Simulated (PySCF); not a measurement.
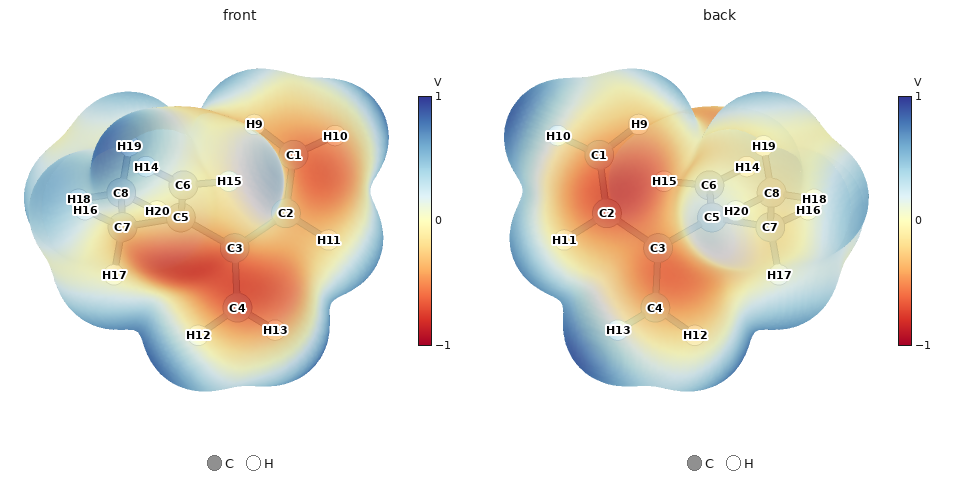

*C8H12. The electrostatic potential painted on the density surface at 0.002 e/bohr³, seen from the front and from behind; red is negative and blue positive.*

Geometry: GFN2-xTB, MD frame at 250 fs, 200 K.

Theory: PBE0/pcSseg-1, SCF density, gas phase, non-relativistic in PySCF.

```yaml
atoms:
  - { symbol: C, position_ang: [1.9397, -0.6372, -0.7309] }
  - { symbol: C, position_ang: [1.4063, -1.0940, 0.4007] }
  - { symbol: C, position_ang: [0.2867, -0.6577, 1.1826] }
  - { symbol: C, position_ang: [-0.1898, -1.4930, 2.1220] }
  - { symbol: C, position_ang: [-0.2937, 0.7106, 0.9504] }
  - { symbol: C, position_ang: [0.4216, 1.8279, 1.0868] }
  - { symbol: C, position_ang: [-1.7570, 0.7665, 0.6081] }
  - { symbol: C, position_ang: [-2.0044, 0.2585, -0.8187] }
  - { symbol: H, position_ang: [1.4956, 0.2969, -1.1810] }
  - { symbol: H, position_ang: [2.7636, -1.1235, -1.2344] }
  - { symbol: H, position_ang: [1.9810, -1.9573, 0.8521] }
  - { symbol: H, position_ang: [-1.0502, -1.1537, 2.7537] }
  - { symbol: H, position_ang: [0.2156, -2.4433, 2.3200] }
  - { symbol: H, position_ang: [0.0411, 2.8254, 1.0385] }
  - { symbol: H, position_ang: [1.4833, 1.6532, 1.3305] }
  - { symbol: H, position_ang: [-2.0958, 1.8609, 0.6806] }
  - { symbol: H, position_ang: [-2.3396, 0.2273, 1.3563] }
  - { symbol: H, position_ang: [-3.0394, 0.3637, -1.0255] }
  - { symbol: H, position_ang: [-1.4338, 0.8001, -1.5504] }
  - { symbol: H, position_ang: [-1.7135, -0.8344, -0.8915] }
```

Where is the surface potential most negative and most positive?

Answer. The most negative region (about −0.8 V, or −18 kcal/mol for a unit charge) lies over the π face of the C atoms, the most positive (about +0.8 V, or +18 kcal/mol for a unit charge) over H10, H12, H13 and H14.

Run time: the PBE0/pcSseg-1 NMR shielding run behind this (20 atoms in its input) took 36 s of wall time on one thread of Arm Neoverse V1, with a peak memory of 0.87 GiB. The host was shared with other jobs, which can slow a run.
